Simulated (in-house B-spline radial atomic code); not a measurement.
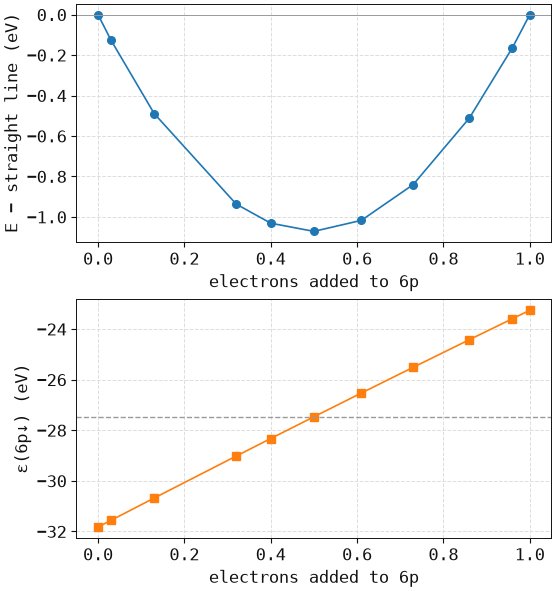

Method: scalar-relativistic (spin-free one-electron X2C) HSE06, spin-polarised, spherical fractional occupations, Fermi nucleus, basis-set limit; computed with an in-house B-spline radial code. The occupation of the 6p shell is varied from Ra²⁺ ([Xe] 4f14 5d10 6s2 6p5 7s1 (high spin)) to Ra⁺ ([Rn] 7s1 (high spin)), with spherical fractional occupations. The plot shows the total energy less the straight line between the end points, and the eigenvalue of 6p↓ (the dashed line is minus the energy to take the whole electron out).

> Is the energy convex or concave in the occupation, and by how much?

The curve is convex (below the straight line), with the largest deviation among the points computed, −1.07 eV, at 0.5. The end points differ by 27.5 eV, the energy to take the electron out. The eigenvalue, which is the slope of the energy (Janak's theorem), moves from −31.8 eV at 0 to −23.3 eV at 1; for a straight line it would stay constant, and a parabola would sag by an eighth of this change, scaled to a whole electron, 1.07 eV. Convexity is the mark of the delocalisation error, which puts fractional charges too low; for p, d and f shells the spherical spreading of the fraction adds to it. The shell lies under occupied ones, so the straight line is a guide here rather than an exact condition. Exact exchange at spherical fractional occupations leaves self-interaction in partly filled shells, which adds to the curvature.

Run times: 11 timed runs behind this took 2 to 2.1 s of wall time each (median 2 s), on one thread (processor not recorded).
